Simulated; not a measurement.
**CB₂O: density, localisation and related maps**

Input file:

```
crystal:
  periodic: [false, false, false]
  atoms:
    - {symbol: C, position_ang: [-0.041607, 1.579024, -0.558243]}
    - {symbol: B, position_ang: [-0.913499, 2.534380, -1.475111]}
    - {symbol: B, position_ang: [-0.097494, 1.441203, -2.136658]}
    - {symbol: O, position_ang: [0.351718, 1.232441, 0.499661]}
basis:
  gaussian: {orbitals: def2-TZVPD}
hamiltonian: {xc: {name: PBE0}}
output: {forces: true, orbitals: {seedname: orbitals}}
```

Launched as:

```sh
dft run input.yaml --threads 1 --pin off --max-ram 2610MiB --events-out events.jsonl --progress --plain --runs-dir runs
```

Geometry: B3LYP-D3(BJ)/def2-SVP.

Theory: isolated molecule in a Gaussian basis; Kohn-Sham density functional theory, functional PBE0.

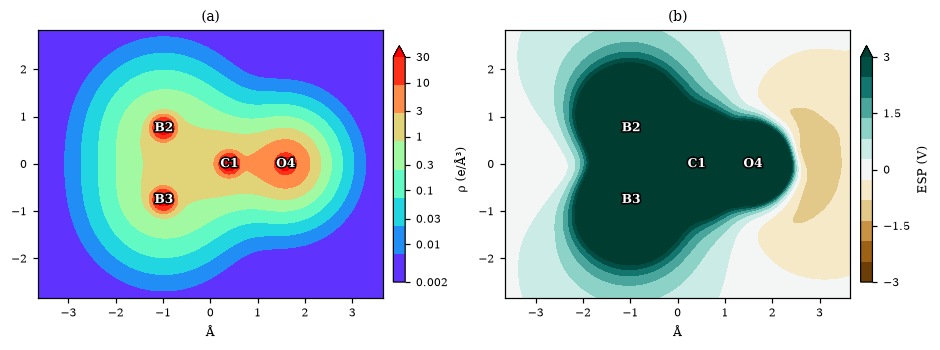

Figure 1. (a) total electron density; (b) molecular electrostatic potential on the molecular plane.

Q: Read the bonding off the picture.

A: The section cuts through C, B and O sites. C–O (1.18 Å): the density is about 3.6 e/Å³ at the midpoint. B–B (1.52 Å): the density is about 0.88 e/Å³ at the midpoint. C–B (1.59 Å): the density is about 1.2 e/Å³ at the midpoint. In this plane, outside the dense part of the molecule, the potential is most negative (−1.1 V) near O4.

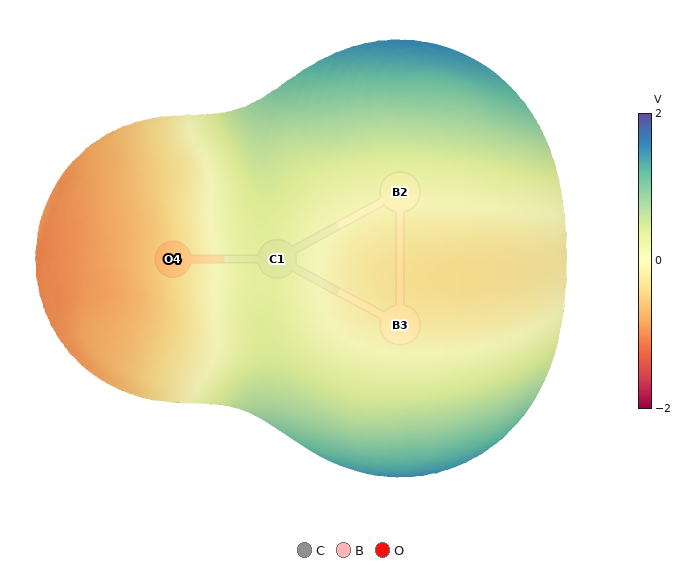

Figure 2. The molecular electrostatic potential painted on the density surface at 0.002 e/bohr³, seen across its widest extent; red is negative and blue positive.

Q: Which sites attract a positive test charge, and which a negative one?

A: A positive charge is drawn to the negative regions and a negative charge to the positive ones. The most negative region (about −1.0 V) lies over O4, the most positive (about +1.6 V) over B2 and B3. O4 is a likely acceptor of a hydrogen bond.

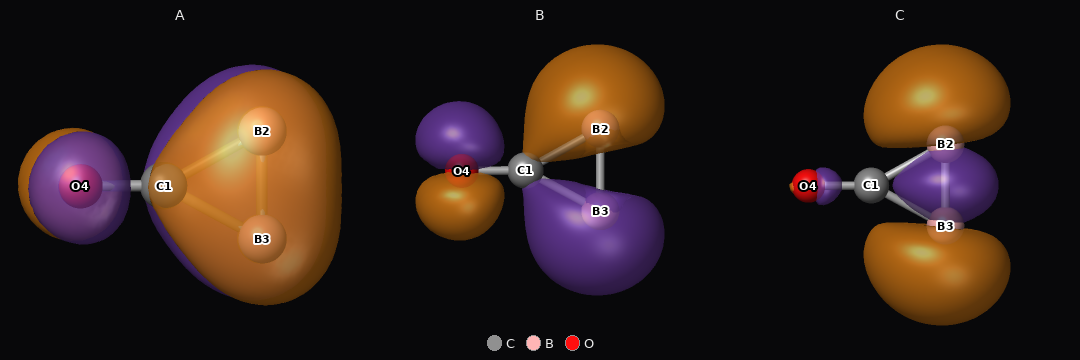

Figure 3. Three frontier orbitals at ±0.1 Å⁻³ᐟ² (orange and purple are the two phases), in no order.

Q: Which picture is the HOMO−1, the HOMO and the LUMO?

A: B is the HOMO−1 (−8.52 eV). By Hirshfeld shares it lies mainly on O4 (about 30 %), B2 (about 30 %), B3 (about 30 %) and C1 (about 10 %); it is symmetric in the molecular plane (an in-plane orbital: σ, lone-pair or in-plane π type). A is the HOMO (−7.48 eV). Its weight (Hirshfeld) is mainly on B2 (about 30 %), B3 (about 30 %), O4 (about 20 %) and C1 (about 15 %); it changes sign across the molecular plane (π type); π-bonding across C1–B2, C1–B3 and B2–B3; π-antibonding (a node) across C1–O4. C is the LUMO (−4.77 eV). Its weight (Hirshfeld) is mainly on B2 (about 45 %), B3 (about 45 %) and C1 (about 10 %); it is symmetric in the molecular plane (an in-plane orbital: σ, lone-pair or in-plane π type).

Q: What is the HOMO–LUMO gap?

A: 2.71 eV between the orbital energies.

Timing: the run behind this (4 atoms in its input) needed 1.9 s of wall time on one thread of Intel Xeon 6975P-C (Granite Rapids). The host was shared with other jobs. The program was a development build.
